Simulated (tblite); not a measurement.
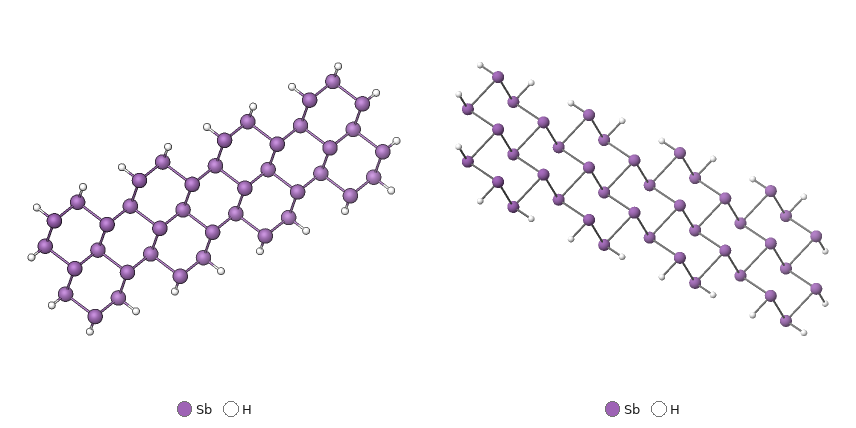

Both panels show the same species.

Geometry: a distorted geometry made from a computed force field structure, not a minimum.

Which formula does it have?

Sb40H20, 60 atoms: 40 antimony and 20 hydrogen.

Give a SMILES string for it.

[SbH]1[SbH][Sb]2[SbH][SbH][SbH][Sb]3[Sb]4[SbH][SbH][Sb]5[Sb]6[SbH][SbH][Sb]7[Sb]8[SbH][SbH][SbH][Sb]9[SbH][SbH][SbH][Sb]([Sb]%10[SbH][SbH][Sb]([Sb]%11[SbH][SbH][Sb]([Sb]([SbH]1)[Sb]23)[Sb]4[Sb]%115)[Sb]6[Sb]%107)[Sb]98

Time and hardware: the GFN1-xTB geometry optimisation behind this (60 atoms in its input) took 15 s of wall time on 8 threads of Arm Neoverse V1, with a peak memory of 0.17 GiB. The host was shared with other jobs.
